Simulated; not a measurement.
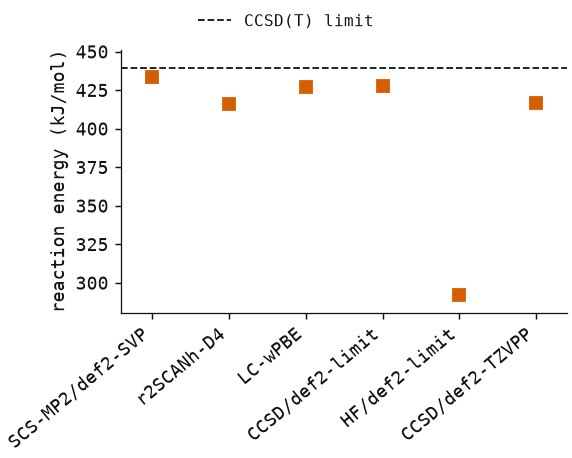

Electronic reaction energy of C₂H₅B₂F (CC1BB1F) → CH₃B₂F (FB1BC1) + CH₂ ([CH2]) [triplet] (SMILES in brackets) at several levels (functionals in def2-TZVPP unless a basis is named), isolated molecules at PBE0-D4 triple-zeta geometries, minima by their frequencies, no zero-point or thermal terms. The line is frozen-core CCSD(T) at the basis limit (MP2 extrapolated from triple and quadruple zeta, plus CCSD(T) less MP2 in a smaller set). No dispersion term is added to LC-wPBE. The distance of SCS-MP2/def2-SVP and CCSD/def2-TZVPP to the limit includes basis error. The limit lies 10.6 kJ/mol from CCSD(T)/def2-TZVPP, so the line itself is uncertain by a part of that.

Question: What do zero-point energy and temperature add?

Answer: Zero-point change −31.4 kJ/mol; at 298.15 K and 1 bar the CCSD(T) limit plus thermal terms gives an enthalpy of reaction of 414.3 and a free energy of 367.2 kJ/mol (harmonic PBE0-D4 modes, ideal gas).

Question: Give the values.

Answer:
| level | kJ/mol | less CCSD(T) limit |
| --- | --- | --- |
| SCS-MP2/def2-SVP | 433.7 | −5.5 |
| r2SCANh-D4 | 415.9 | −23.3 |
| LC-wPBE | 427.3 | −12.0 |
| CCSD/def2-limit | 427.4 | −11.9 |
| HF/def2-limit | 292.3 | −147.0 |
| CCSD/def2-TZVPP | 416.8 | −22.5 |
| CCSD(T) limit | 439.3 | 0.0 |

Caveats: other spin states of the triplet species weren't compared here.
